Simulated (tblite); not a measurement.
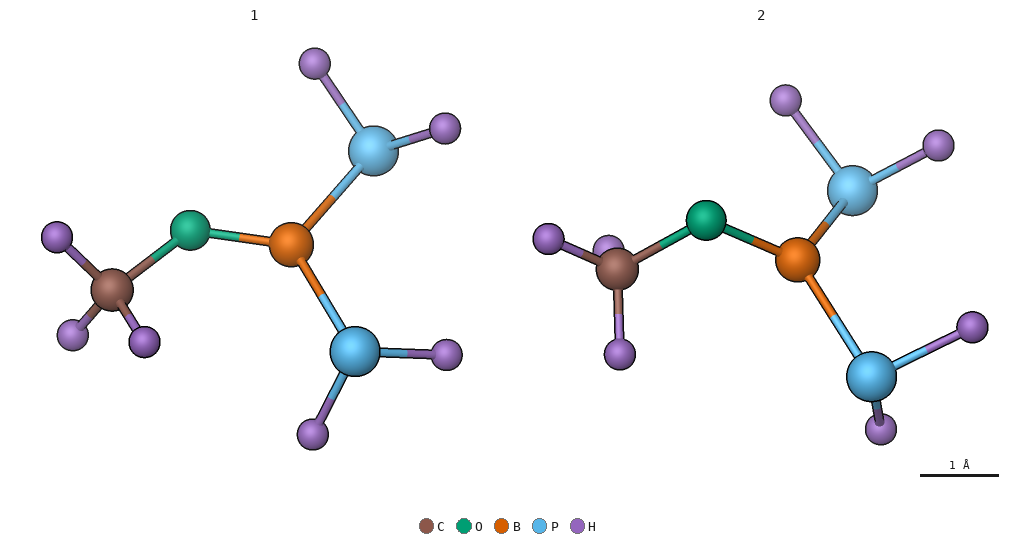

Two geometries of CH7BOP2, drawn at one scale. One is the start of a relaxation, the other its converged end. Style: ball-and-stick. Shown at a tilt.

Method: tblite 0.8.0, GFN2-xTB geometry optimisation, gas phase. 

Q: Which geometry has the lower energy?

A: Structure 1 is the relaxed one. Over 117 geometry steps the energy falls by 120.8 kJ/mol. The atom that moves furthest after the best rigid fit is an H atom (1.19 Å). By element the largest moves are H 1.19 Å, O 1.17 Å, P 0.65 Å, B 0.42 Å, C 0.27 Å. Near-neighbour distances that change, for instance: B–O 1.458 → 1.322 Å, H–P 1.458 → 1.380 Å, H–P 1.439 → 1.384 Å, C–H 1.115 → 1.092 Å. Bond angles that change, for instance: C–O–B 108.6° → 126.6°, O–B–P 120.9° → 114.5°, O–B–P 119.8° → 124.4°. Among other motions, groups turn about B–O by about 90°, B–P by about 70°, C–O by about 50°. The run took 2.3 s on 1 thread of Intel(R) Xeon(R) Processor @ 2.50GHz, on a shared host.
